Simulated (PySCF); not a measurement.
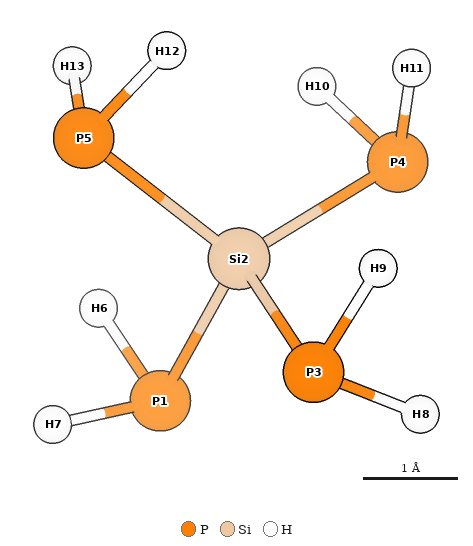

*The structure as given in the input (ball-and-stick view, seen at a tilt; atoms are numbered from 1 in the order of the input).*

Bond lengths as drawn: H–P 1.43 Å and P–Si 2.27 Å.

# NMR shielding calculation, with input and output: SiP₄H₈

The run: NMR shielding calculation of SiP₄H₈. Method and program: GIAO PBE0/pcSseg-1 NMR shielding, non-relativistic, IEF-PCM chloroform (PySCF 2.14.0).

The geometry comes from this level: PBE0-D3(BJ)/def2-SVP. Figures and captions count atoms from 1; the log counts them from 0 in places.

### Output
```
coarse grid: 13080 points
cycle   1  E = -1658.9888444419  dE = -1.914e-02  |g| = 1.972e-01  |ddm| = 3.271e+00
cycle   2  E = -1658.9919897062  dE = -3.145e-03  |g| = 1.693e-01  |ddm| = 5.138e-01
cycle   3  E = -1659.0003517924  dE = -8.362e-03  |g| = 3.858e-02  |ddm| = 3.028e-01
cycle   4  E = -1659.0007439492  dE = -3.922e-04  |g| = 1.086e-02  |ddm| = 6.541e-02
cycle   5  E = -1659.0007859792  dE = -4.203e-05  |g| = 2.431e-03  |ddm| = 2.260e-02
cycle   6  E = -1659.0007876514  dE = -1.672e-06  |g| = 2.112e-04  |ddm| = 3.831e-03
final grid: 102608 points
cycle   7  E = -1659.0300077893  dE = -1.884e-05  |g| = 3.410e-03  |ddm| = 2.966e-02
cycle   8  E = -1659.0300084263  dE = -6.370e-07  |g| = 3.170e-03  |ddm| = 9.285e-03
cycle   9  E = -1659.0300108413  dE = -2.415e-06  |g| = 3.651e-04  |ddm| = 4.630e-03
cycle  10  E = -1659.0300108878  dE = -4.647e-08  |g| = 1.239e-04  |ddm| = 7.885e-04
cycle  11  E = -1659.0300108928  dE = -5.041e-09  |g| = 9.160e-06  |ddm| = 1.966e-04
cycle  12  E = -1659.0300108928  dE = -1.637e-11  |g| = 3.005e-06  |ddm| = 2.687e-05
```

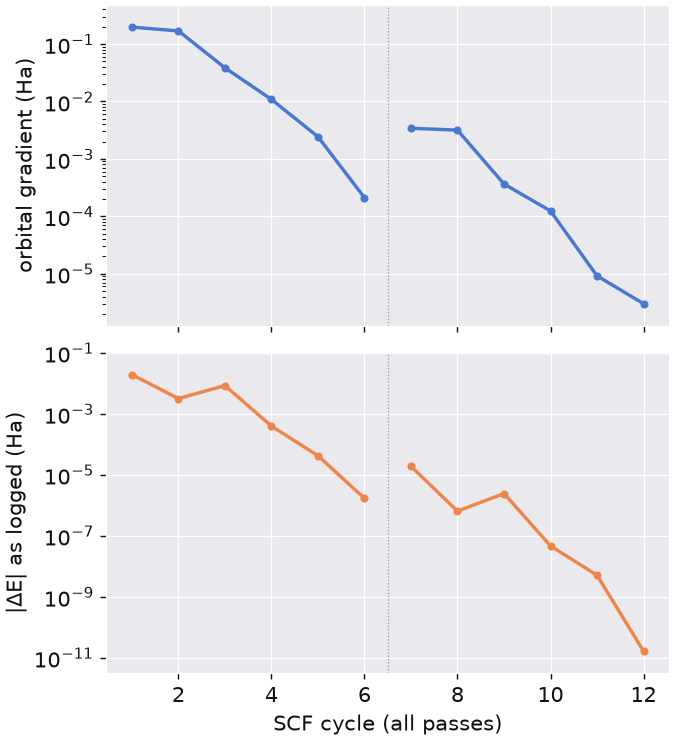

*Convergence of the self-consistent field: orbital gradient and size of the energy change against the SCF cycle. The dotted line marks the change from a coarse to the final integration grid.*

The first 6 cycles use a coarse grid, the final grid takes over at cycle 7, and the field converges after 12 cycles in all.

```
converged SCF energy = -1659.0300108928

GIAO shielding tensors (ppm)
atom      isotropic    diamagn.    paramagn.     s11        s22        s33       span
  0 P      565.397     967.329    -401.931    509.720    574.138    612.334    102.613
  1 Si     340.970     881.736    -540.766    297.624    360.814    364.472     66.848
  2 P      565.852     967.329    -401.477    509.989    574.803    612.764    102.774
  3 P      519.041     968.136    -449.095    477.515    513.126    566.483     88.968
  4 P      519.159     968.145    -448.985    477.399    513.418    566.661     89.262
  5 H       29.175      29.842      -0.667     24.279     27.119     36.126     11.847
  6 H       29.087      29.323      -0.236     24.039     26.840     36.381     12.342
  7 H       29.098      29.332      -0.234     24.040     26.838     36.416     12.376
  8 H       29.185      29.851      -0.666     24.283     27.131     36.142     11.859
  9 H       28.762      30.523      -1.761     23.924     26.793     35.569     11.645
 10 H       28.924      30.626      -1.702     24.537     27.014     35.221     10.683
 11 H       28.761      30.525      -1.764     23.917     26.774     35.590     11.673
 12 H       28.937      30.641      -1.704     24.553     27.033     35.225     10.672
```

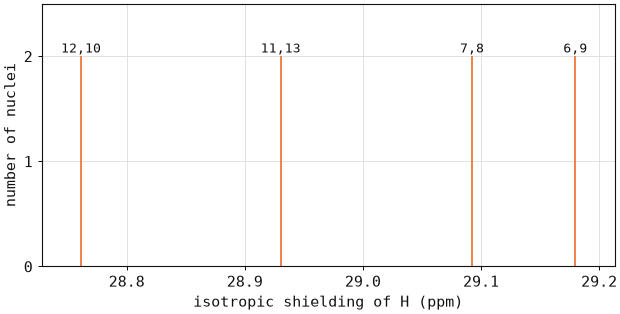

*Isotropic shieldings of the hydrogen nuclei in this fixed geometry, labelled by atom number; shielding grows to the right, so chemical shift grows to the left.*

The least shielded is H12 (28.8 ppm), the most shielded H9 (29.2 ppm).

This output came from the following input.

### The input
```
{"job": {"xc": "PBE0", "basis": "pcSseg-1", "solvent": "chloroform", "kind": "nmr", "pop": false}, "charge": 0, "multiplicity": 1}
P      0.003503     2.403685     0.480829
Si     0.206004     0.179569     0.083988
P      2.381110    -0.310534     0.503597
P     -1.148679    -0.846759     1.590481
P     -0.121637    -0.267712    -2.117387
H     -1.294643     2.485602    -0.117319
H      0.683410     2.760849    -0.725775
H      2.211855    -0.224726     1.920786
H      2.162444    -1.724237     0.471680
H     -2.354104    -0.530762     0.887702
H     -1.017215    -2.125859     0.965832
H     -0.177250    -1.685610    -1.937375
H     -1.539184    -0.113019    -2.024768
```

The first line tells a small driver script what to run in PySCF; the rest is the geometry in Å.

Run as:
```bash
OMP_NUM_THREADS=1 python <driver script> task.json out
```

### Summary

- outcome: converged
- total energy: −1659.030011 hartree
- HOMO: −7.05 eV
- LUMO: −0.52 eV
- dipole moment: 2.70 D
- isotropic shielding, P: 519.0 to 565.9 ppm
- isotropic shielding, Si: 341.0 ppm
- isotropic shielding, H: 28.8 to 29.2 ppm
- hardware: 1 CPU thread, shared host
- wall time: 18 s
- peak memory: 0.99 GiB

Hardware used: one thread of Arm Neoverse V2. The machine was shared with other jobs.
